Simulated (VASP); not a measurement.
Geometry relaxation of SiB$_{2}$ (part 1 of 3)

- system: SiB$_{2}$ (3 atoms in the cell)
- method: Kohn-Sham DFT of a periodic cell, PBE, VASP PAW PBE potentials, recommended, no spin polarisation (VASP 6.6.1)

The structure was made by swapping elements on the sites of another compound; it need not be a known phase.

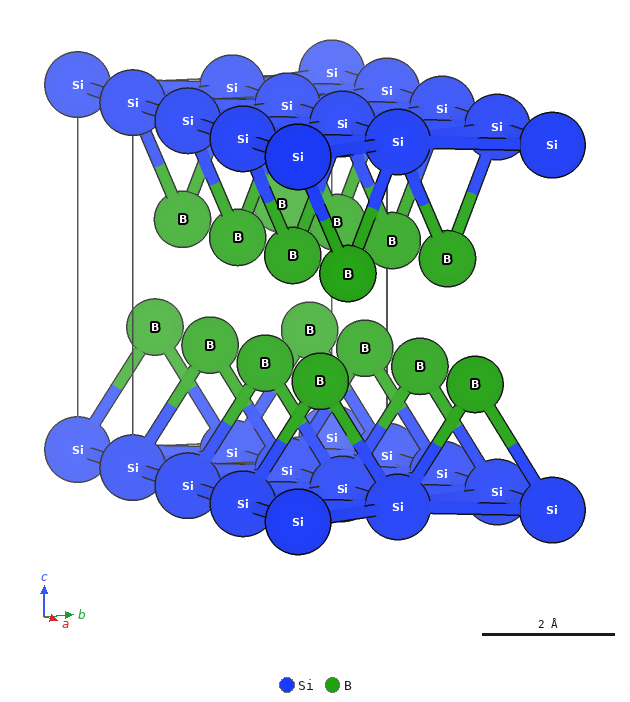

Figure 1. The structure as given in the input (ball-and-stick view of the cell 2 times as large as that of the calculation, set on its symmetry axes, repeated 4 × 1 × 1, seen slightly off an axis). An atom can appear more than once, as a periodic image.

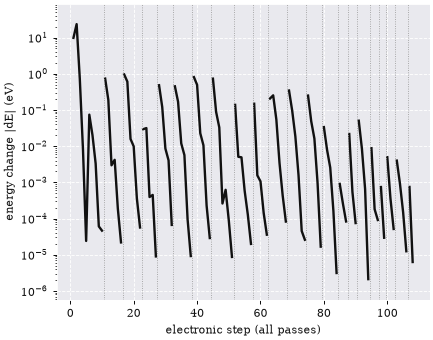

Figure 2. Convergence of the self-consistent field: energy change |dE| against the electronic step. Each stretch between dotted lines is the SCF of one geometry step of a relaxation. The 22 ionic steps take 2 to 10 electronic steps each. The density is held fixed in the first few steps, and dE rises again when its update begins.

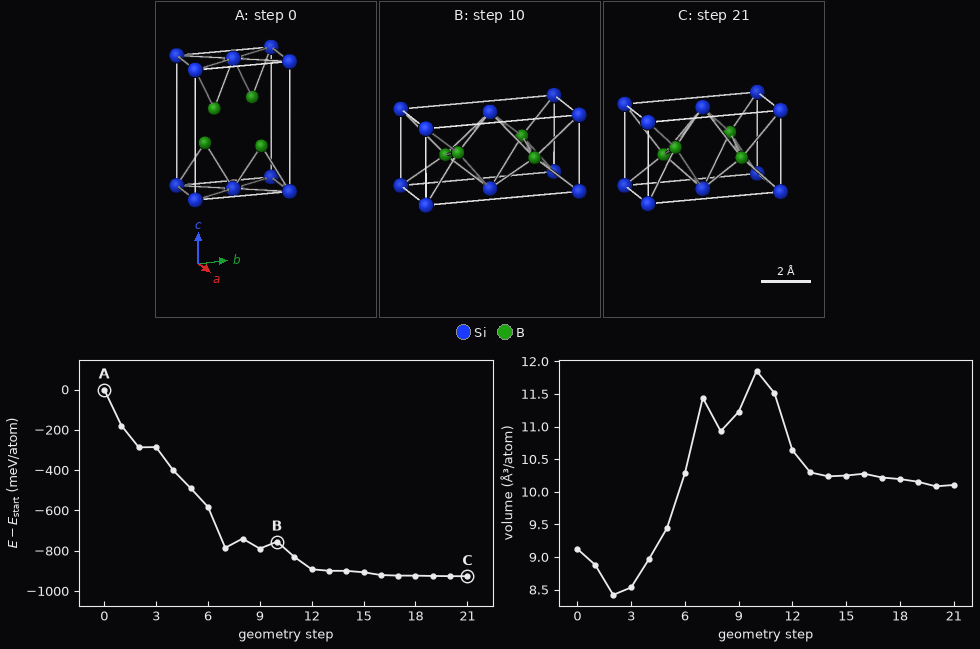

Figure 3. Frames of the relaxation (ball-and-stick view of the cell 2 times as large as that of the calculation, set on its symmetry axes, seen slightly off an axis) above the curves, on which the letters mark them (steps are counted from 0).

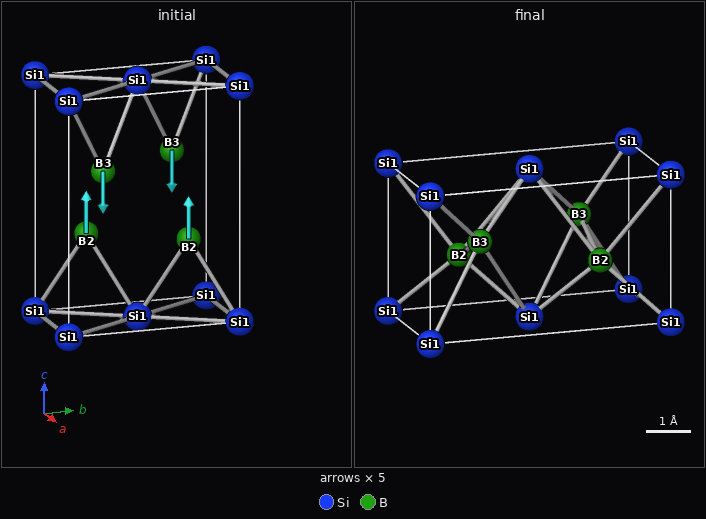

Figure 4. Before (left) and after (right) the relaxation, at one scale (ball-and-stick view of the cell 2 times as large as that of the calculation, set on its symmetry axes, seen slightly off an axis). The teal arrows give the displacements (without the part carried along by the change of the cell), magnified 5 times. The energy falls by 926 meV per atom in 21 geometry steps. Largest force component: 1.7 eV/Å at the start, 0.032 eV/Å at the end. The largest moves relative to the cell, 0.21 Å, are those of B2 and B3. Si stays in place. The drawn cell changes as follows: a 2.380 → 2.994 Å (+25.8 %), b 4.122 → 5.792 Å (+40.5 %), c 5.581 → 3.496 Å (−37.4 %); the volume changes by +10.7 %. Among the contacts that change: Si1–B2 3.871 → 2.657 Å, Si1–Si1 2.380 → 3.260 Å, B2–B3 2.146 → 1.653 Å. New bonds form: B2–B3 (2.15 → 1.65 Å). Bonds break: Si1–Si1 (2.38 → 3.26 Å). Among the angles that change: B2–Si1–B2 64.2° → 98.8°, Si1–B2–Si1 64.2° → 98.8°, B2–Si1–B3 125.2° → 95.2°. The space group stays C222 (No. 21). (Atoms are counted from 1 in the order of the input.)

The input that produced these results follows, with the program's output.

**INCAR**
```
PREC = Normal
ENCUT = 520
EDIFF = 1E-4
ISMEAR = 0
SIGMA = 0.15
LREAL = False
LASPH = True
NELM = 60
ALGO = Fast
ISIF = 3
LWAVE = False
LCHARG = False
GGA = PE
IBRION = 2
NSW = 24
EDIFFG = -0.08
```

**KPOINTS**
```
Automatic mesh
0
Gamma
  10 10 4
```

**POSCAR**
```
SiB2
1.0
    1.1899429000     -2.0609540700      0.0000000000
    1.1899429000      2.0609540700      0.0000000000
    0.0000000000      0.0000000000      5.5813058200
Si B
1 2
Direct
    0.0000000000      0.0000000000      0.0000000000
    0.0000000000      0.5000000000      0.3400000000
    0.5000000000      0.0000000000      0.6600000000
```

Launched with:
```bash
cat potpaw_PBE.64/Si/POTCAR potpaw_PBE.64/B/POTCAR > POTCAR
mpirun -np 1 vasp_std > vasp.out
```

**OSZICAR**
```
N       E                     dE             d eps       ncg     rms          rms(c)
DAV:   1     0.978927693340E+01    0.97893E+01   -0.47015E+03  1674   0.942E+02
DAV:   2    -0.136127163437E+02   -0.23402E+02   -0.22307E+02  2303   0.122E+02
DAV:   3    -0.143376342431E+02   -0.72492E+00   -0.70455E+00  2459   0.201E+01
DAV:   4    -0.143457753113E+02   -0.81411E-02   -0.80745E-02  2466   0.152E+00
DAV:   5    -0.143457993527E+02   -0.24041E-04   -0.24035E-04  2354   0.564E-02    0.533E+00
RMM:   6    -0.142718547534E+02    0.73945E-01   -0.11106E-01  1678   0.156E+00    0.302E+00
RMM:   7    -0.142517781879E+02    0.20077E-01   -0.15526E-02  1675   0.958E-01    0.990E-01
RMM:   8    -0.142484905958E+02    0.32876E-02   -0.64471E-03  1685   0.531E-01    0.174E-01
RMM:   9    -0.142485512731E+02   -0.60677E-04   -0.13329E-03  1674   0.252E-01    0.904E-02
RMM:  10    -0.142485049612E+02    0.46312E-04   -0.22142E-04  1285   0.102E-01
   1 F= -.14248505E+02 E0= -.14242548E+02  d E =-.142485E+02
       N       E                     dE             d eps       ncg     rms          rms(c)
DAV:   1    -0.149821984708E+02   -0.73365E+00   -0.19426E+01  1809   0.332E+01    0.203E+00
RMM:   2    -0.147938104392E+02    0.18839E+00   -0.82770E-01  1674   0.691E+00    0.812E-01
RMM:   3    -0.147908598268E+02    0.29506E-02   -0.68060E-02  1684   0.206E+00    0.485E-01
RMM:   4    -0.147866705025E+02    0.41893E-02   -0.10795E-02  1678   0.734E-01    0.469E-02
RMM:   5    -0.147868581573E+02   -0.18765E-03   -0.21326E-03  1564   0.280E-01    0.250E-02
RMM:   6    -0.147868800561E+02   -0.21899E-04   -0.27180E-04  1277   0.989E-02
   2 F= -.14786880E+02 E0= -.14783101E+02  d E =-.538375E+00
       N       E                     dE             d eps       ncg     rms          rms(c)
DAV:   1    -0.157380647543E+02   -0.95121E+00   -0.50320E+01  1859   0.544E+01    0.379E+00
RMM:   2    -0.151337967583E+02    0.60427E+00   -0.23857E+00  1674   0.118E+01    0.131E+00
RMM:   3    -0.151180476030E+02    0.15749E-01   -0.16121E-01  1677   0.349E+00    0.807E-01
RMM:   4    -0.151081755783E+02    0.98720E-02   -0.28163E-02  1674   0.129E+00    0.117E-01
RMM:   5    -0.151085383228E+02   -0.36274E-03   -0.39843E-03  1665   0.452E-01    0.617E-02
RMM:   6    -0.151085949148E+02   -0.56592E-04   -0.61638E-04  1365   0.159E-01
   3 F= -.15108595E+02 E0= -.15103556E+02  d E =-.860090E+00
       N       E                     dE             d eps       ncg     rms          rms(c)
DAV:   1    -0.151378993245E+02   -0.29361E-01   -0.27265E+00  1857   0.133E+01    0.835E-01
RMM:   2    -0.151064213880E+02    0.31478E-01   -0.11289E-01  1674   0.261E+00    0.299E-01
RMM:   3    -0.151060288527E+02    0.39254E-03   -0.85420E-03  1677   0.767E-01    0.184E-01
RMM:   4    -0.151055798518E+02    0.44900E-03   -0.15183E-03  1650   0.281E-01    0.285E-02
RMM:   5    -0.151055888387E+02   -0.89869E-05   -0.17205E-04  1241   0.101E-01
   4 F= -.15105589E+02 E0= -.15097398E+02  d E =-.857084E+00
       N       E                     dE             d eps       ncg     rms          rms(c)
DAV:   1    -0.155863718458E+02   -0.48079E+00   -0.75130E+00  1825   0.199E+01    0.188E+00
RMM:   2    -0.154657645340E+02    0.12061E+00   -0.29123E-01  1674   0.408E+00    0.749E-01
RMM:   3    -0.154572261809E+02    0.85384E-02   -0.22920E-02  1675   0.134E+00    0.418E-01
RMM:   4    -0.154531795443E+02    0.40466E-02   -0.75209E-03  1674   0.663E-01    0.542E-02
RMM:   5    -0.154532462069E+02   -0.66663E-04   -0.73883E-04  1606   0.232E-01
   5 F= -.15453246E+02 E0= -.15447275E+02  d E =-.347657E+00
       N       E                     dE             d eps       ncg     rms          rms(c)
DAV:   1    -0.159014991104E+02   -0.44832E+00   -0.84429E+00  1844   0.215E+01    0.213E+00
RMM:   2    -0.157337750795E+02    0.16772E+00   -0.36737E-01  1674   0.440E+00    0.793E-01
RMM:   3    -0.157218908414E+02    0.11884E-01   -0.27178E-02  1674   0.147E+00    0.463E-01
RMM:   4    -0.157162400970E+02    0.56507E-02   -0.10493E-02  1674   0.790E-01    0.690E-02
RMM:   5    -0.157163357560E+02   -0.95659E-04   -0.10614E-03  1652   0.275E-01    0.583E-02
RMM:   6    -0.157163449737E+02   -0.92177E-05   -0.13911E-04  1214   0.974E-02
   6 F= -.15716345E+02 E0= -.15709928E+02  d E =-.610756E+00
       N       E                     dE             d eps       ncg     rms          rms(c)
DAV:   1    -0.165211265338E+02   -0.80479E+00   -0.28988E+01  1843   0.390E+01    0.369E+00
RMM:   2    -0.160278709421E+02    0.49326E+00   -0.94154E-01  1675   0.727E+00    0.124E+00
RMM:   3    -0.160051689375E+02    0.22702E-01   -0.81273E-02  1674   0.242E+00    0.683E-01
RMM:   4    -0.159946082638E+02    0.10561E-01   -0.22171E-02  1674   0.114E+00    0.101E-01
RMM:   5    -0.159948370430E+02   -0.22878E-03   -0.28217E-03  1679   0.429E-01    0.794E-02
RMM:   6    -0.159948659938E+02   -0.28951E-04   -0.38496E-04  1455   0.162E-01
   7 F= -.15994866E+02 E0= -.15985117E+02  d E =-.889277E+00
       N       E                     dE             d eps       ncg     rms          rms(c)
DAV:   1    -0.167246374697E+02   -0.72980E+00   -0.85603E+01  1921   0.700E+01    0.272E+00
RMM:   2    -0.166366315098E+02    0.88006E-01   -0.13430E+00  1674   0.972E+00    0.158E+00
RMM:   3    -0.166038364591E+02    0.32795E-01   -0.20274E-01  1676   0.344E+00    0.503E-01
RMM:   4    -0.166035764149E+02    0.26004E-03   -0.24590E-02  1676   0.130E+00    0.174E-01
RMM:   5    -0.166041981409E+02   -0.62173E-03   -0.52308E-03  1685   0.536E-01    0.977E-02
RMM:   6    -0.166042870191E+02   -0.88878E-04   -0.10305E-03  1638   0.238E-01    0.211E-02
RMM:   7    -0.166042957218E+02   -0.87027E-05   -0.24632E-04  1274   0.113E-01
   8 F= -.16604296E+02 E0= -.16598191E+02  d E =-.149871E+01
       N       E                     dE             d eps       ncg     rms          rms(c)
DAV:   1    -0.164664360997E+02    0.13785E+00   -0.20823E+01  1766   0.378E+01    0.152E+00
RMM:   2    -0.164715106541E+02   -0.50746E-02   -0.29662E-01  1674   0.454E+00    0.853E-01
RMM:   3    -0.164666049399E+02    0.49057E-02   -0.39436E-02  1674   0.168E+00    0.164E-01
RMM:   4    -0.164671894422E+02   -0.58450E-03   -0.49105E-03  1681   0.583E-01    0.102E-01
RMM:   5    -0.164673179309E+02   -0.12849E-03   -0.85492E-04  1574   0.219E-01    0.520E-02
RMM:   6    -0.164673378386E+02   -0.19908E-04   -0.16091E-04  1245   0.959E-02
   9 F= -.16467338E+02 E0= -.16462744E+02  d E =-.136175E+01
       N       E                     dE             d eps       ncg     rms          rms(c)
DAV:   1    -0.166154769417E+02   -0.14816E+00   -0.58232E+00  1829   0.194E+01    0.680E-01
RMM:   2    -0.166170366748E+02   -0.15597E-02   -0.81124E-02  1674   0.239E+00    0.395E-01
RMM:   3    -0.166159754922E+02    0.10612E-02   -0.10423E-02  1674   0.828E-01    0.800E-02
RMM:   4    -0.166161185715E+02   -0.14308E-03   -0.14614E-03  1665   0.305E-01    0.430E-02
RMM:   5    -0.166161543622E+02   -0.35791E-04   -0.25143E-04  1280   0.117E-01
  10 F= -.16616154E+02 E0= -.16608251E+02  d E =-.151057E+01
       N       E                     dE             d eps       ncg     rms          rms(c)
DAV:   1    -0.168224501591E+02   -0.20633E+00   -0.21484E+01  2097   0.352E+01    0.281E+00
RMM:   2    -0.165697076868E+02    0.25274E+00   -0.62622E-01  1674   0.630E+00    0.137E+00
RMM:   3    -0.165154338920E+02    0.54274E-01   -0.19106E-01  1675   0.285E+00    0.422E-01
RMM:   4    -0.165120260087E+02    0.34079E-02   -0.21562E-02  1674   0.116E+00    0.893E-02
RMM:   5    -0.165124564129E+02   -0.43040E-03   -0.42527E-03  1685   0.457E-01    0.541E-02
RMM:   6    -0.165125388644E+02   -0.82451E-04   -0.68695E-04  1595   0.207E-01
  11 F= -.16512539E+02 E0= -.16507546E+02  d E =0.103615E+00
       N       E                     dE             d eps       ncg     rms          rms(c)
DAV:   1    -0.168555868141E+02   -0.34313E+00   -0.78059E+00  1948   0.208E+01    0.166E+00
RMM:   2    -0.167604156556E+02    0.95171E-01   -0.20308E-01  1674   0.364E+00    0.813E-01
RMM:   3    -0.167419823795E+02    0.18433E-01   -0.67854E-02  1674   0.171E+00    0.260E-01
RMM:   4    -0.167404191703E+02    0.15632E-02   -0.68675E-03  1674   0.681E-01    0.695E-02
RMM:   5    -0.167404644538E+02   -0.45284E-04   -0.16823E-03  1683   0.289E-01    0.331E-02
RMM:   6    -0.167404903520E+02   -0.25898E-04   -0.25890E-04  1349   0.135E-01
  12 F= -.16740490E+02 E0= -.16735547E+02  d E =-.124336E+00
       N       E                     dE             d eps       ncg     rms          rms(c)
DAV:   1    -0.169893699001E+02   -0.24891E+00   -0.38566E+00  2041   0.155E+01    0.148E+00
RMM:   2    -0.169406907025E+02    0.48679E-01   -0.77187E-02  1674   0.229E+00    0.767E-01
RMM:   3    -0.169244586573E+02    0.16232E-01   -0.27529E-02  1674   0.122E+00    0.149E-01
RMM:   4    -0.169234874800E+02    0.97118E-03   -0.26390E-03  1677   0.413E-01    0.862E-02
RMM:   5    -0.169235042175E+02   -0.16737E-04   -0.27428E-04  1331   0.139E-01
  13 F= -.16923504E+02 E0= -.16919250E+02  d E =-.183014E+00
       N       E                     dE             d eps       ncg     rms          rms(c)
DAV:   1    -0.169570057088E+02   -0.33518E-01   -0.62383E-01  2246   0.633E+00    0.612E-01
RMM:   2    -0.169491242736E+02    0.78814E-02   -0.12349E-02  1674   0.918E-01    0.317E-01
RMM:   3    -0.169465739052E+02    0.25504E-02   -0.44360E-03  1674   0.489E-01    0.603E-02
RMM:   4    -0.169464124804E+02    0.16142E-03   -0.41136E-04  1590   0.165E-01    0.328E-02
RMM:   5    -0.169464156095E+02   -0.31291E-05   -0.46658E-05  1094   0.569E-02
  14 F= -.16946416E+02 E0= -.16941619E+02  d E =-.205925E+00
       N       E                     dE             d eps       ncg     rms          rms(c)
DAV:   1    -0.169473155263E+02   -0.90305E-03   -0.20510E-02  2423   0.114E+00    0.114E-01
RMM:   2    -0.169470571129E+02    0.25841E-03   -0.40114E-04  1529   0.165E-01    0.590E-02
RMM:   3    -0.169469741313E+02    0.82982E-04   -0.14393E-04  1076   0.877E-02
  15 F= -.16946974E+02 E0= -.16942013E+02  d E =-.206484E+00
       N       E                     dE             d eps       ncg     rms          rms(c)
DAV:   1    -0.169686599901E+02   -0.21603E-01   -0.52786E-01  1754   0.619E+00    0.199E-01
RMM:   2    -0.169681172088E+02    0.54278E-03   -0.50488E-03  1674   0.634E-01    0.974E-02
RMM:   3    -0.169680422373E+02    0.74972E-04   -0.83497E-04  1660   0.221E-01
  16 F= -.16968042E+02 E0= -.16962496E+02  d E =-.210681E-01
       N       E                     dE             d eps       ncg     rms          rms(c)
DAV:   1    -0.170184226428E+02   -0.50305E-01   -0.49889E+00  1786   0.188E+01    0.681E-01
RMM:   2    -0.170100543176E+02    0.83683E-02   -0.56146E-02  1674   0.207E+00    0.303E-01
RMM:   3    -0.170094030682E+02    0.65125E-03   -0.86192E-03  1674   0.704E-01    0.123E-01
RMM:   4    -0.170094009500E+02    0.21182E-05   -0.86128E-04  1668   0.253E-01
  17 F= -.17009401E+02 E0= -.17004350E+02  d E =-.624268E-01
       N       E                     dE             d eps       ncg     rms          rms(c)
DAV:   1    -0.170181545592E+02   -0.87515E-02   -0.13535E-01  2344   0.317E+00    0.115E-01
RMM:   2    -0.170179736935E+02    0.18087E-03   -0.15494E-03  1664   0.356E-01    0.631E-02
RMM:   3    -0.170178825590E+02    0.91134E-04   -0.29959E-04  1468   0.139E-01
  18 F= -.17017883E+02 E0= -.17012603E+02  d E =-.848161E-02
       N       E                     dE             d eps       ncg     rms          rms(c)
DAV:   1    -0.170187145284E+02   -0.74083E-03   -0.21305E-02  2207   0.126E+00    0.469E-02
RMM:   2    -0.170186850370E+02    0.29491E-04   -0.27099E-04  1319   0.150E-01
  19 F= -.17018685E+02 E0= -.17013389E+02  d E =-.928409E-02
       N       E                     dE             d eps       ncg     rms          rms(c)
DAV:   1    -0.170236675503E+02   -0.49530E-02   -0.66387E-02  1735   0.219E+00    0.102E-01
RMM:   2    -0.170233126387E+02    0.35491E-03   -0.93381E-04  1673   0.266E-01    0.468E-02
RMM:   3    -0.170232611111E+02    0.51528E-04   -0.19107E-04  1191   0.972E-02
  20 F= -.17023261E+02 E0= -.17018136E+02  d E =-.457607E-02
       N       E                     dE             d eps       ncg     rms          rms(c)
DAV:   1    -0.170272912125E+02   -0.39786E-02   -0.19397E-01  1694   0.375E+00    0.170E-01
RMM:   2    -0.170263838623E+02    0.90735E-03   -0.26478E-03  1674   0.451E-01    0.812E-02
RMM:   3    -0.170262366569E+02    0.14721E-03   -0.55018E-04  1629   0.166E-01    0.282E-02
RMM:   4    -0.170262241694E+02    0.12487E-04   -0.47819E-05  1033   0.607E-02
  21 F= -.17026224E+02 E0= -.17021418E+02  d E =-.753913E-02
       N       E                     dE             d eps       ncg     rms          rms(c)
DAV:   1    -0.170269815666E+02   -0.74491E-03   -0.96324E-03  1955   0.892E-01    0.342E-02
RMM:   2    -0.170269752677E+02    0.62989E-05   -0.70417E-05  1040   0.762E-02
  22 F= -.17026975E+02 E0= -.17022175E+02  d E =-.751098E-03
```

**Parts of OUTCAR**
```
PREC = Normal
   ENCUT = 520
   EDIFF = 1E-4
   ISMEAR = 0
   LREAL = False
   LASPH = True
   NELM = 60
   ISIF = 3
   GGA = PE
   IBRION = 2
   NSW = 24
   EDIFFG = -0.08

 ion  position               nearest neighbor table
   1  0.000  0.000  0.000-   2 2.24   3 2.24   2 2.24   3 2.24
   2  0.000  0.500  0.340-   3 2.15   3 2.15   1 2.24   1 2.24
   3  0.500  0.000  0.660-   2 2.15   2 2.15   1 2.24   1 2.24

  LATTYP: Found a base centered orthorhombic cell.
 ALAT       =     2.3798858000
 B/A-ratio  =     1.7319772823
 C/A-ratio  =     2.3451990091

  Lattice vectors:

 A1 = (   1.1899429000,  -2.0609540700,   0.0000000000)
 A2 = (   1.1899429000,   2.0609540700,   0.0000000000)
 A3 = (   0.0000000000,   0.0000000000,   5.5813058200)

Analysis of symmetry for initial positions (statically):
=====================================================================
 Subroutine PRICEL returns:
 Original cell was already a primitive cell.

 Routine SETGRP: Setting up the symmetry group for a
 base centered orthorhombic supercell.
```

Run time: the PBE cell relaxation behind this (3 atoms in its input) needed 90 s of wall time on one MPI rank of Intel Xeon Platinum 8259CL (Skylake/Cascade Lake). The host was shared with other jobs.
